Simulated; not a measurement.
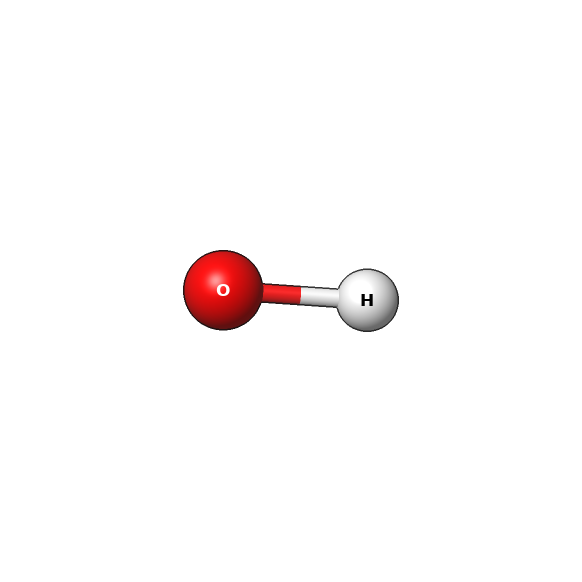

Rendered structure (ball-and-stick style). Every bond is drawn as one stick, whatever its order.

The species has charge −1 and is a spin singlet. The computed structure is the end point of a PBE0-D4/def2-TZVPD optimisation. No frequency run is at hand to confirm it as a minimum.

Description:

It has 2 atoms: 1 hydrogen and 1 oxygen (HO(-)). This geometry has C∞v symmetry.

The PBE0-D4/def2-TZVPD relaxation behind this (2 atoms in its input) took 0.85 s of wall time on 2 threads of Arm Neoverse V1. The host was shared with other jobs. The program was a development build.
